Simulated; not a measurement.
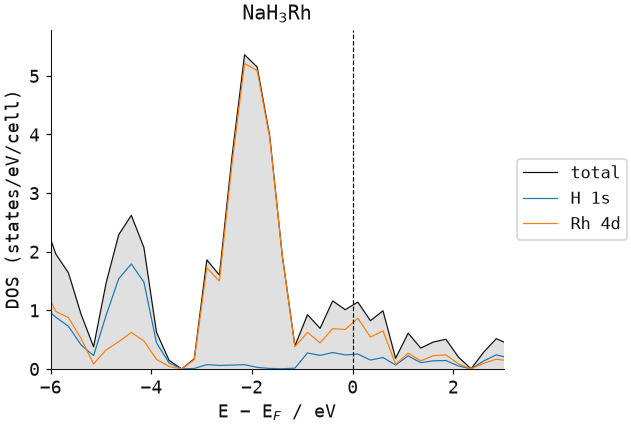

Density of states of NaH₃Rh, space group Pm-3m, 5 atoms in the cell, a structure borrowed from another compound. Computed with an electronic-structure code: DFT with r2SCAN, PAW plane waves, spin-orbit coupling, 5×5×5 k mesh. Energies are counted from the Fermi level. The partial curves are projected on Löwdin-orthogonalised atomic shells.

It is a metal. The density of states at the Fermi level is about 1.1 per eV and cell (mean within 0.25 eV), or 0.21 per atom. By projected weight, the states within 0.3 eV of the Fermi level are Rh 4d (75 %) and H 1s (25 %). The tallest peak in the window is at −2.2 eV; by projected weight it is Rh 4d almost alone.

The run is magnetic, with a net spin moment of 0.7 μB a cell, so time reversal doesn't pair the spinor levels. The structure was built from a prototype or by substitution, so it need not be a known phase.

Time and hardware: the run behind this (5 atoms in its input) needed 48 s (wall time) on 2 threads (processor not recorded). The program was a development build.
